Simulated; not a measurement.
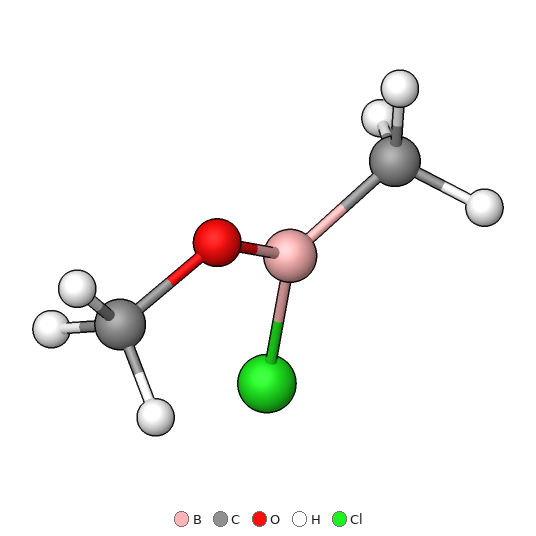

Harmonic vibrations computed with RKS PBE0-D4/def2-TZVP at a stationary point of the same level.

Q: Is this a minimum or a saddle point?

A: A minimum: no imaginary frequency, and the lowest mode lies at 78 cm⁻¹.

Q: How many vibrational modes are there, and where do they lie?

A: 27 modes: 78, 85, 182, 213, 278, 461, 464, 585, 832, 887, 1064, 1089, 1180, 1199, 1328, 1395, 1453, 1454, 1488, 1494, 1513, 3052, 3055, 3117, 3131, 3148, 3155 cm⁻¹.

Run time: a run of the PBE0-D4/def2-TZVP vibrational analysis behind this (11 atoms in its input) took 2.4 min (wall time) on 4 threads of Arm Neoverse V1. The host was shared with other jobs. The program was a development build.
